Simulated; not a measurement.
# Work function of Pd(110) under Li

PBE-D3(BJ) in the unnamed code; the work function is that of the covered face.

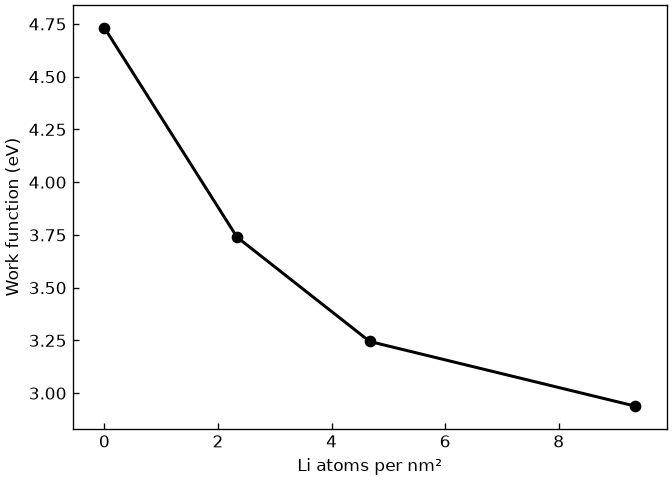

The clean face has 4.73 eV. With Li the work function falls to 2.94 eV at 9.3 per nm², the densest layer that was run. The change per atom is largest for the thinnest layers; as the atoms come closer their dipoles weaken each other. Whether layers this dense form on the real surface isn't tested.

Unless a measurement is named, the values are calculated.

Wall times in the study that this comes from, which may hold more runs than are used here (unnamed code, PBE-D3(BJ), cutoff 420 eV), all on 4 threads of Arm Neoverse V1, shared host:

| run | formula | atoms | k-mesh | wall time |
| --- | --- | --- | --- | --- |
| relaxation of atoms | Pd | 5 | 8×11×1 | 33 s |
| relaxation of atoms and DOS | LiPd20 | 21 | 4×6×1 | 13 min |
| relaxation of atoms and DOS | LiPd10 | 22 | 4×6×1 | 14 min |
| relaxation of atoms | LiPd5 | 6 | 8×11×1 | 76 s |
